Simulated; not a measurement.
# CuNiIrOs: geometry relaxation (part 1 of 4)

System: CuNiIrOs (16 atoms in the cell).
Method: DFT PBE, scalar-relativistic, plane waves, PAW, spin-polarised.

The structure was built on a prototype by a generator; it need not be a known phase. It belongs to a series of runs on one base structure; here: elements placed on the fcc lattice at random. Figures and captions count atoms from 1; the log counts them from 0 in places.

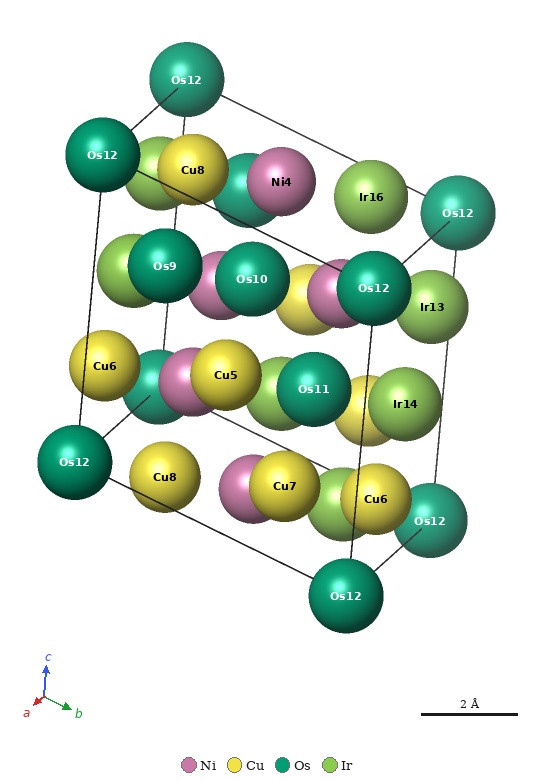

Figure 1. The structure as given in the input (spheres-only view of the cell of the calculation, seen slightly off an axis; atoms are numbered from 1 in the order of the input). An atom can appear more than once, as a periodic image.

## Input file
```yaml
crystal:
  lattice:
    - [-3.7253194, 3.7253194, -3.7253194]
    - [3.7253194, 3.7253194, 3.7253194]
    - [3.7253194, -3.7253194, -3.7253194]
  atoms:
    - { symbol: Ni, position: [0.2482825945, 0.251839277, 0.4988972284], spin: 2.0 }
    - { symbol: Ni, position: [0.4996668455, 0.7457951043, 0.7483636828], spin: 2.0 }
    - { symbol: Ni, position: [0.5020165938, 0.2508116743, 0.246649008], spin: 2.0 }
    - { symbol: Ni, position: [0.4967812452, 0.4966781967, 0.0039102459], spin: 2.0 }
    - { symbol: Cu, position: [0.0058567275, 0.5022314717, 0.5020370627] }
    - { symbol: Cu, position: [0.7555169913, 0.0031659049, 0.2546055266] }
    - { symbol: Cu, position: [0.9998730184, 0.7431333582, 0.2434122922] }
    - { symbol: Cu, position: [0.7583883128, 0.2524719351, 0.0013507109] }
    - { symbol: Os, position: [0.00854252, 0.2533635515, 0.7501673867] }
    - { symbol: Os, position: [0.7487082512, 0.4947441381, 0.7475368497] }
    - { symbol: Os, position: [0.7482052746, 0.7471601795, 0.4986209991] }
    - { symbol: Os, position: [0.9978093083, 0.9948063665, 0.9956987335] }
    - { symbol: Ir, position: [0.2474359499, 0.9990975496, 0.7533479939] }
    - { symbol: Ir, position: [0.503831964, 0.0067822003, 0.5030760953] }
    - { symbol: Ir, position: [0.2516127625, 0.4988716512, 0.2549550637] }
    - { symbol: Ir, position: [0.2570217883, 0.7531399101, 0.0069656178] }
  symmetry: { detect: false }
basis:
  ecutwfc: 420
kpoints:
  mp_grid: { grid: [3, 3, 3], shift: [0.0, 0.0, 0.0] }
hamiltonian:
  xc: pbe
scf:
  occupations: { method: gaussian, width: 0.1 }
  lower_state_search: "off"
output:
  forces: true
  stress: true
  eigenvalues: true
  populations: true
magnetization:
  spin_polarized: true
relax:
  adjacent_minimum: "off"
  f_tol: 0.04
  max_steps: 50
  cell: { stress_tol: 0.3 }
```

Run on 4 threads of Intel Xeon (Sapphire Rapids), 32 GiB of memory available, shared host.

Launched with:
```bash
dft run input.yaml --threads 4 --pin off --max-ram 9216MiB --backend cpu --events-out ev --progress --plain --runs-dir out
```

## Log
```
Engine: dft, x86_64-unknown-linux-gnu
Pseudopotentials: kind: paw
Pseudopotential: Ni, paw, valence charge 18, recommended cutoff 420 eV (normal), Ni.paw
Pseudopotential: Cu, paw, valence charge 19, recommended cutoff 420 eV (normal), Cu.paw
Pseudopotential: Os, paw, valence charge 16, recommended cutoff 420 eV (normal), Os.paw
Pseudopotential: Ir, paw, valence charge 17, recommended cutoff 420 eV (normal), Ir.paw
Functional definition: PBE
  parameter kappa = 0.804
  parameter beta = 0.06672455060314922
  exchange = pbe_x(kappa = kappa, mu = beta*pi^2/3)
  correlation = pbe_c(beta = beta)
Crystal: 16 atoms, lattice volume = 206.800 Å³
Basis set: ecut = 420 eV, 4093 PW (Γ), exchange–correlation on 90×90×90 points (8 copies of the dense FFT grid, shifted against one another)
Bands: 173, of which v1, the nominal top of the filled ones, is band 140 counted from 1 (139 counted from 0)
Symmetry: 1 space group operations
k-points: 14 of 27 (time reversal used)
Non-local potential: Ni, projectors of the file, l = 0: 3, l = 1: 2, l = 2: 3, l = 3: 1
Non-local potential: Cu, projectors of the file, l = 0: 3, l = 1: 2, l = 2: 3, l = 3: 1
Non-local potential: Os, projectors of the file, l = 0: 3, l = 1: 2, l = 2: 2, l = 3: 1
Non-local potential: Ir, projectors of the file, l = 0: 3, l = 1: 2, l = 2: 2, l = 3: 1
PAW form: soft (Blöchl's): semilocal exchange-correlation on the pseudo side does not see the compensation charge
PAW one-centre angular grid: Ni, 590 points (default); XC on 64 Gauss nodes
PAW one-centre angular grid: Cu, 590 points (default); XC on 64 Gauss nodes
PAW one-centre angular grid: Os, 590 points (default); XC on 64 Gauss nodes
PAW one-centre angular grid: Ir, 590 points (default); XC on 64 Gauss nodes
Initial density: superposition of atomic densities (chi_scale 0.1, normalization cell)
Starting moments: Σ|m| = 8 μB on 4 of 16 sites
Initial wavefunctions: pseudopotential atomic-orbital guess
Functional: x = pbe(κ = 0.804, μ = 0.2195149727645171), c = pbe(β = 0.06672455060314922)
SCF iter   1: F=—  HF=-143162.716731 eV  |F-HF|=—  |Δ(HF+E_count)|=         —  Δρ=3.63e-1 (↑2.94e-1 ↓3.63e-1)  dr2=7.88e2  dr2_m=2.46e1  M=1.046 μB ∫|m|=1.377 μB  β_m=0.30  ethr=3.10e-3  ⟨swp⟩=4.3  Hψ=14125  notcnv=0  defer=242
preconditioner: auto → Kerker (q_TF=auto, 2.870 Å⁻¹)  [metal: Δε(μ)=0.006 eV  Ē_g=8.280 eV  σ=0.100 eV  W_gap=0.03  n_scr=78 (ndim 8)  ℏωp=31.8 eV  f_vac=0.000  D(μ)=22.98/eV (n_scr^D=320)]
spin=Collinear: Kerker preconditioning applied to the charge; magnetization (m = ρ↑ − ρ↓) channel mixes plain (no charge-response kernel on spin).
SCF iter   2: F=—  HF=-143181.954727 eV  |F-HF|=—  |Δ(HF+E_count)|=    1.92e1  Δρ=2.06e-1 (↑2.06e-1 ↓1.91e-1)  dr2=2.05e2  dr2_m=4.18e-1  M=6.756 μB ∫|m|=7.631 μB  β_m=0.30  ethr=3.10e-3  ⟨swp⟩=4.0  Hψ=16124  notcnv=0  defer=567
SCF iter   3: F=—  HF=-143142.849901 eV  |F-HF|=—  |Δ(HF+E_count)|=    3.91e1  Δρ=1.77e-1 (↑8.27e-2 ↓1.77e-1)  dr2=6.71e1  dr2_m=1.89e1  M=1.585 μB ∫|m|=2.283 μB  β_m=0.30  ethr=3.10e-3  ⟨swp⟩=3.1  Hψ=12011  notcnv=0  defer=611
SCF iter   4: F=—  HF=-143137.007512 eV  |F-HF|=—  |Δ(HF+E_count)|=    5.84e0  Δρ=9.73e-2 (↑8.29e-2 ↓9.73e-2)  dr2=1.54e1  dr2_m=1.09e1  M=2.989 μB ∫|m|=3.861 μB  β_m=0.30  ethr=3.10e-3  ⟨swp⟩=2.1  Hψ=7548  notcnv=0  defer=627
SCF iter   5: F=—  HF=-143136.354887 eV  |F-HF|=—  |Δ(HF+E_count)|=   6.53e-1  Δρ=7.99e-2 (↑7.99e-2 ↓6.20e-2)  dr2=1.34e1  dr2_m=6.26e0  M=4.628 μB ∫|m|=5.398 μB  β_m=0.30  ethr=3.10e-3  ⟨swp⟩=3.1  Hψ=9972  notcnv=0  defer=609
SCF iter   6: F=—  HF=-143135.263093 eV  |F-HF|=—  |Δ(HF+E_count)|=    1.09e0  Δρ=6.80e-2 (↑6.80e-2 ↓6.71e-2)  dr2=4.75e0  dr2_m=7.51e0  M=4.372 μB ∫|m|=5.251 μB  β_m=0.30  ethr=3.10e-3  ⟨swp⟩=2.1  Hψ=6114  notcnv=0  defer=602
SCF iter   7: F=—  HF=-143135.041829 eV  |F-HF|=—  |Δ(HF+E_count)|=   2.21e-1  Δρ=6.56e-2 (↑6.56e-2 ↓6.01e-2)  dr2=3.13e-1  dr2_m=7.41e0  M=4.373 μB ∫|m|=5.314 μB  β_m=0.30  ethr=1.70e-3  ⟨swp⟩=2.1  Hψ=5083  notcnv=0  defer=599
SCF iter   8: F=—  HF=-143135.530504 eV  |F-HF|=—  |Δ(HF+E_count)|=   4.89e-1  Δρ=5.67e-2 (↑5.21e-2 ↓5.67e-2)  dr2=1.28e-1  dr2_m=5.59e0  M=3.781 μB ∫|m|=4.669 μB  β_m=0.30  ethr=1.12e-4  ⟨swp⟩=2.0  Hψ=5856  notcnv=0  defer=599
Mixer restart at iter 8: flushing history
spin-set hold released at iteration 8 (the charge has settled, or the pull on large starting moments outlasts its swing): the magnetisation degrees of freedom join the quasi-Newton model from the next iteration; the mixer history was flushed
SCF iter   9: F=—  HF=-143135.862537 eV  |F-HF|=—  |Δ(HF+E_count)|=   3.32e-1  Δρ=4.48e-2 (↑4.48e-2 ↓4.38e-2)  dr2=2.16e-1  dr2_m=3.65e0  M=3.452 μB ∫|m|=4.287 μB  β_m=0.64  ethr=4.57e-5  ⟨swp⟩=2.0  Hψ=7518  notcnv=0  defer=599
SCF iter  10: F=—  HF=-143140.287838 eV  |F-HF|=—  |Δ(HF+E_count)|=    4.43e0  Δρ=1.36e-1 (↑7.89e-2 ↓1.36e-1)  dr2=8.14e1  dr2_m=2.34e0  M=1.912 μB ∫|m|=2.395 μB  β_m=0.28  ethr=4.57e-5  ⟨swp⟩=4.2  Hψ=12280  notcnv=0  defer=599  recentre
SCF iter  11: F=—  HF=-143136.679710 eV  |F-HF|=—  |Δ(HF+E_count)|=    3.61e0  Δρ=4.37e-2 (↑1.58e-2 ↓4.37e-2)  dr2=3.41e0  dr2_m=1.20e0  M=1.744 μB ∫|m|=2.346 μB  β_m=0.26  ethr=4.57e-5  ⟨swp⟩=3.3  Hψ=11284  notcnv=0  defer=592
SCF iter  12: F=—  HF=-143136.641927 eV  |F-HF|=—  |Δ(HF+E_count)|=   3.78e-2  Δρ=1.01e-2 (↑9.42e-3 ↓1.01e-2)  dr2=2.26e-1  dr2_m=1.27e-1  M=1.061 μB ∫|m|=1.455 μB  β_m=0.39  ethr=4.57e-5  ⟨swp⟩=2.1  Hψ=8534  notcnv=0  defer=595
SCF iter  13: F=—  HF=-143136.680480 eV  |F-HF|=—  |Δ(HF+E_count)|=   3.86e-2  Δρ=9.43e-3 (↑6.39e-3 ↓9.43e-3)  dr2=3.96e-1  dr2_m=3.19e-2  M=0.644 μB ∫|m|=0.902 μB  β_m=0.45  ethr=4.57e-5  ⟨swp⟩=2.0  Hψ=7249  notcnv=0  defer=595
SCF iter  14: F=—  HF=-143136.687780 eV  |F-HF|=—  |Δ(HF+E_count)|=   7.30e-3  Δρ=8.06e-3 (↑6.34e-3 ↓8.06e-3)  dr2=3.16e-1  dr2_m=1.86e-2  M=0.524 μB ∫|m|=0.729 μB  β_m=0.51  ethr=4.57e-5  ⟨swp⟩=2.0  Hψ=7440  notcnv=0  defer=595
SCF iter  15: F=—  HF=-143136.694884 eV  |F-HF|=—  |Δ(HF+E_count)|=   7.10e-3  Δρ=4.44e-3 (↑4.44e-3 ↓4.08e-3)  dr2=1.25e-1  dr2_m=2.50e-3  M=0.243 μB ∫|m|=0.311 μB  β_m=0.46  ethr=4.57e-5  ⟨swp⟩=2.0  Hψ=6666  notcnv=0  defer=594
SCF iter  16: F=—  HF=-143136.689921 eV  |F-HF|=—  |Δ(HF+E_count)|=   4.96e-3  Δρ=2.89e-3 (↑2.89e-3 ↓2.55e-3)  dr2=4.84e-2  dr2_m=1.75e-3  M=0.210 μB ∫|m|=0.262 μB  β_m=0.58  ethr=4.48e-5  ⟨swp⟩=1.1  Hψ=4649  notcnv=0  defer=592
SCF iter  17: F=—  HF=-143136.694464 eV  |F-HF|=—  |Δ(HF+E_count)|=   4.54e-3  Δρ=4.53e-3 (↑4.01e-3 ↓4.53e-3)  dr2=1.28e-1  dr2_m=1.05e-3  M=0.138 μB ∫|m|=0.172 μB  β_m=0.43  ethr=1.73e-5  ⟨swp⟩=2.0  Hψ=5190  notcnv=0  defer=590  recentre
SCF iter  18: F=—  HF=-143136.689679 eV  |F-HF|=—  |Δ(HF+E_count)|=   4.78e-3  Δρ=1.30e-3 (↑1.12e-3 ↓1.30e-3)  dr2=7.89e-3  dr2_m=8.59e-4  M=0.105 μB ∫|m|=0.139 μB  β_m=0.63  ethr=1.73e-5  ⟨swp⟩=1.9  Hψ=4920  notcnv=0  defer=590
SCF iter  19: F=—  HF=-143136.690246 eV  |F-HF|=—  |Δ(HF+E_count)|=   5.67e-4  Δρ=1.14e-3 (↑7.62e-4 ↓1.14e-3)  dr2=5.57e-3  dr2_m=3.88e-4  M=0.069 μB ∫|m|=0.093 μB  β_m=0.69  ethr=2.82e-6  ⟨swp⟩=1.2  Hψ=4305  notcnv=0  defer=590
SCF iter  20: F=—  HF=-143136.690589 eV  |F-HF|=—  |Δ(HF+E_count)|=   3.43e-4  Δρ=9.58e-4 (↑9.58e-4 ↓8.40e-4)  dr2=5.43e-3  dr2_m=1.29e-4  M=0.030 μB ∫|m|=0.049 μB  β_m=0.63  ethr=1.99e-6  ⟨swp⟩=2.0  Hψ=5692  notcnv=0  defer=590
SCF iter  21: F=—  HF=-143136.690526 eV  |F-HF|=—  |Δ(HF+E_count)|=   6.34e-5  Δρ=7.61e-4 (↑7.61e-4 ↓6.67e-4)  dr2=3.40e-3  dr2_m=5.91e-5  M=0.019 μB ∫|m|=0.032 μB  β_m=0.46  ethr=1.94e-6  ⟨swp⟩=2.0  Hψ=5483  notcnv=0  defer=590
SCF iter  22: F=—  HF=-143136.690429 eV  |F-HF|=—  |Δ(HF+E_count)|=   9.69e-5  Δρ=7.51e-4 (↑5.71e-4 ↓7.51e-4)  dr2=3.07e-3  dr2_m=3.81e-5  M=0.014 μB ∫|m|=0.024 μB  β_m=0.32  ethr=1.22e-6  ⟨swp⟩=2.0  Hψ=5775  notcnv=0  defer=590
SCF iter  23: F=—  HF=-143136.690331 eV  |F-HF|=—  |Δ(HF+E_count)|=   9.81e-5  Δρ=4.56e-4 (↑4.56e-4 ↓3.86e-4)  dr2=1.10e-3  dr2_m=3.04e-5  M=0.015 μB ∫|m|=0.021 μB  β_m=0.26  ethr=1.09e-6  ⟨swp⟩=1.9  Hψ=4838  notcnv=0  defer=590
SCF iter  24: F=—  HF=-143136.690299 eV  |F-HF|=—  |Δ(HF+E_count)|=   3.22e-5  Δρ=1.59e-4 (↑1.59e-4 ↓1.53e-4)  dr2=1.04e-4  dr2_m=1.69e-5  M=0.004 μB ∫|m|=0.014 μB  β_m=0.34  ethr=3.91e-7  ⟨swp⟩=1.1  Hψ=4307  notcnv=0  defer=590
SCF iter  25: F=—  HF=-143136.690319 eV  |F-HF|=—  |Δ(HF+E_count)|=   2.04e-5  Δρ=2.38e-4 (↑1.93e-4 ↓2.38e-4)  dr2=3.01e-4  dr2_m=8.59e-6  M=-0.004 μB ∫|m|=0.011 μB  β_m=0.34  ethr=3.71e-8  ⟨swp⟩=2.0  Hψ=7370  notcnv=0  defer=590
SCF iter  26: F=—  HF=-143136.690326 eV  |F-HF|=—  |Δ(HF+E_count)|=   6.51e-6  Δρ=8.19e-5 (↑3.75e-5 ↓8.19e-5)  dr2=5.78e-6  dr2_m=6.40e-6  M=-0.006 μB ∫|m|=0.010 μB  β_m=0.65  ethr=3.71e-8  ⟨swp⟩=2.0  Hψ=4967  notcnv=0  defer=590
SCF iter  27: F=—  HF=-143136.690631 eV  |F-HF|=—  |Δ(HF+E_count)|=   3.05e-4  Δρ=1.06e-4 (↑9.12e-5 ↓1.06e-4)  dr2=5.48e-5  dr2_m=3.65e-6  M=-0.005 μB ∫|m|=0.008 μB  β_m=0.65  ethr=2.06e-9  ⟨swp⟩=2.0  Hψ=7488  notcnv=0  defer=590
SCF iter  28: F=—  HF=-143136.690645 eV  |F-HF|=—  |Δ(HF+E_count)|=   1.42e-5  Δρ=1.85e-4 (↑1.61e-4 ↓1.85e-4)  dr2=1.95e-4  dr2_m=8.18e-7  M=-0.001 μB ∫|m|=0.003 μB  β_m=0.42  ethr=2.06e-9  ⟨swp⟩=2.0  Hψ=8237  notcnv=0  defer=590  recentre
SCF iter  29: F=—  HF=-143136.690631 eV  |F-HF|=—  |Δ(HF+E_count)|=   1.41e-5  Δρ=6.71e-5 (↑6.71e-5 ↓5.41e-5)  dr2=2.48e-5  dr2_m=3.31e-7  M=0.000 μB ∫|m|=0.002 μB  β_m=0.32  ethr=2.06e-9  ⟨swp⟩=2.0  Hψ=8234  notcnv=0  defer=590
SCF iter  30: F=—  HF=-143136.690630 eV  |F-HF|=—  |Δ(HF+E_count)|=   9.74e-7  Δρ=3.72e-5 (↑2.08e-5 ↓3.72e-5)  dr2=5.36e-6  dr2_m=3.81e-7  M=0.001 μB ∫|m|=0.002 μB  β_m=0.31  ethr=2.06e-9  ⟨swp⟩=2.0  Hψ=6624  notcnv=0  defer=590
SCF iter  31: F=—  HF=-143136.690630 eV  |F-HF|=—  |Δ(HF+E_count)|=   6.47e-8  Δρ=1.83e-5 (↑1.65e-5 ↓1.83e-5)  dr2=1.31e-6  dr2_m=1.99e-7  M=0.001 μB ∫|m|=0.002 μB  β_m=0.40  ethr=1.91e-9  ⟨swp⟩=1.1  Hψ=4288  notcnv=0  defer=590
SCF iter  32: F=—  HF=-143136.690630 eV  |F-HF|=—  |Δ(HF+E_count)|=   9.74e-8  Δρ=2.11e-5 (↑1.23e-5 ↓2.11e-5)  dr2=1.54e-6  dr2_m=1.11e-7  M=0.001 μB ∫|m|=0.001 μB  β_m=0.43  ethr=4.68e-10  ⟨swp⟩=2.0  Hψ=5640  notcnv=0  defer=590
SCF iter  33: F=—  HF=-143136.690630 eV  |F-HF|=—  |Δ(HF+E_count)|=   3.92e-8  Δρ=1.07e-5 (↑9.45e-6 ↓1.07e-5)  dr2=6.95e-7  dr2_m=1.75e-8  M=0.000 μB ∫|m|=0.001 μB  β_m=0.34  ethr=4.68e-10  ⟨swp⟩=2.0  Hψ=5119  notcnv=0  defer=590
SCF iter  34: F=—  HF=-143136.690630 eV  |F-HF|=—  |Δ(HF+E_count)|=   3.20e-8  Δρ=6.05e-6 (↑6.05e-6 ↓4.83e-6)  dr2=1.95e-7  dr2_m=5.65e-9  M=0.000 μB ∫|m|=0.000 μB  β_m=0.32  ethr=2.48e-10  ⟨swp⟩=1.9  Hψ=5072  notcnv=0  defer=590
SCF iter  35: F=—  HF=-143136.690630 eV  |F-HF|=—  |Δ(HF+E_count)|=   4.25e-9  Δρ=4.69e-6 (↑4.69e-6 ↓4.14e-6)  dr2=1.22e-7  dr2_m=3.80e-9  M=0.000 μB ∫|m|=0.000 μB  β_m=0.31  ethr=3.57e-11  ⟨swp⟩=9.6  Hψ=19889  notcnv=0
iter 36 did not close the SCF: its close was put off for a magnetic moment that had not settled (scf_convergence_deferred on its scf_iter line)
SCF iter  36: F=-143136.690630 eV  HF=-143136.690630 eV  |F-HF|=1.79e-8  |Δ(HF+E_count)|=   3.67e-9  Δρ=2.50e-6 (↑2.50e-6 ↓2.34e-6)  dr2=2.39e-8  dr2_m=3.47e-9  M=-0.000 μB ∫|m|=0.000 μB  β_m=0.45  ethr=3.57e-11  ⟨swp⟩=3.0  Hψ=12301  notcnv=0
iter 37 did not close the SCF: its close was put off for a magnetic moment that had not settled (scf_convergence_deferred on its scf_iter line)
SCF iter  37: F=-143136.690630 eV  HF=-143136.690630 eV  |F-HF|=4.45e-8  |Δ(HF+E_count)|=   3.43e-9  Δρ=2.90e-6 (↑2.90e-6 ↓2.53e-6)  dr2=4.54e-8  dr2_m=1.77e-9  M=-0.000 μB ∫|m|=0.000 μB  β_m=0.39  ethr=8.54e-12  ⟨swp⟩=2.0  Hψ=12751  notcnv=0
iter 38 did not close the SCF: its close was put off for a magnetic moment that had not settled (scf_convergence_deferred on its scf_iter line)
SCF iter  38: F=-143136.690630 eV  HF=-143136.690630 eV  |F-HF|=2.93e-8  |Δ(HF+E_count)|=  9.02e-10  Δρ=2.74e-6 (↑1.56e-6 ↓2.74e-6)  dr2=3.01e-8  dr2_m=1.20e-9  M=-0.000 μB ∫|m|=0.000 μB  β_m=0.32  ethr=8.54e-12  ⟨swp⟩=1.9  Hψ=11801  notcnv=0
```

The PBE cell relaxation behind this (16 atoms in its input) needed 6.5 min (wall time) on 4 threads of Intel Xeon Platinum 8488C (Sapphire Rapids). The machine was shared, and the program was a development build.
